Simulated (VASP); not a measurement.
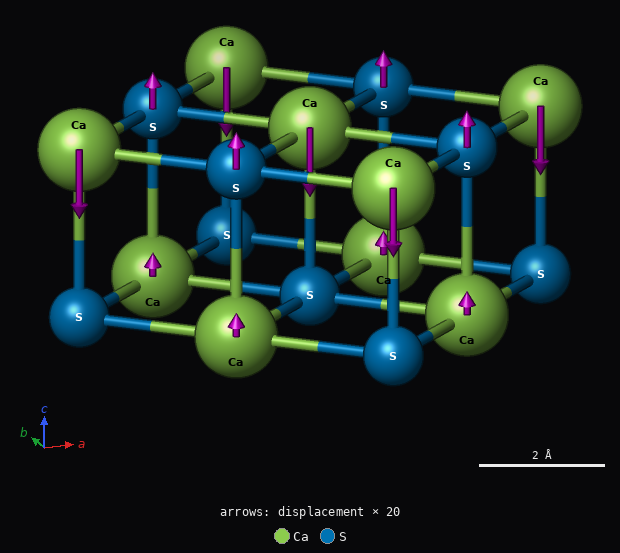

A relaxation of a slab of composition CaS. The starting structure is drawn; purple arrows show the displacements, 20 times their true length.

The picture is a ball-and-stick view of the atoms within 5.0 Å of the atom that moves most (axes of the 2 × 1 repeat of the cell, outlined in the plane, without the vacuum), seen slightly off an axis.

The run lets the atoms move in a fixed cell.

All numbers below come from Kohn-Sham DFT of a periodic cell, LDA, VASP PAW LDA potentials, recommended (VASP).

Input
```
SYSTEM = CaS
PREC = Accurate
ENCUT = 520
EDIFF = 1E-6
ISMEAR = 0
SIGMA = 0.03
LREAL = .FALSE.
LASPH = .TRUE.
NELM = 120
ALGO = Normal
ISIF = 2
LWAVE = .FALSE.
LCHARG = .FALSE.
LDIPOL = .TRUE.
IDIPOL = 3
DIPOL = 0.5 0.5 0.500
GGA = CA
IBRION = 2
NSW = 90
EDIFFG = -0.01
KPAR = 4
```

Command:
```bash
cat potpaw_LDA.64/Ca_sv/POTCAR potpaw_LDA.64/S/POTCAR > POTCAR
mpirun -np 4 vasp_std > vasp.out
```

Q: Atoms of which element are displaced furthest, and by how much?

A: Calcium: up to 0.058 Å, against 0.031 Å for sulfur.

Q: What happened in the run?

A: The energy falls by 30.2 meV per cell of the calculation in 8 geometry steps. Largest force component: 0.37 eV/Å at the start, 0.0069 eV/Å at the end. The largest moves relative to the layer's centre, 0.058 Å, are those of Ca atoms. Largest moves by element: Ca 0.058 Å, S 0.031 Å. The cell stays as it was. Some distances before and after: Ca–S 2.786 → 2.731 Å, Ca–S 2.786 → 2.797 Å. Bond angles that change, for instance: S–Ca–S 180.0° → 176.3°, Ca–S–Ca 180.0° → 176.3°.

The LDA relaxation behind this (12 atoms in its input) took 10 min (wall time) on 4 MPI ranks of Intel Xeon Platinum 8488C (Sapphire Rapids). The host was shared with other jobs.
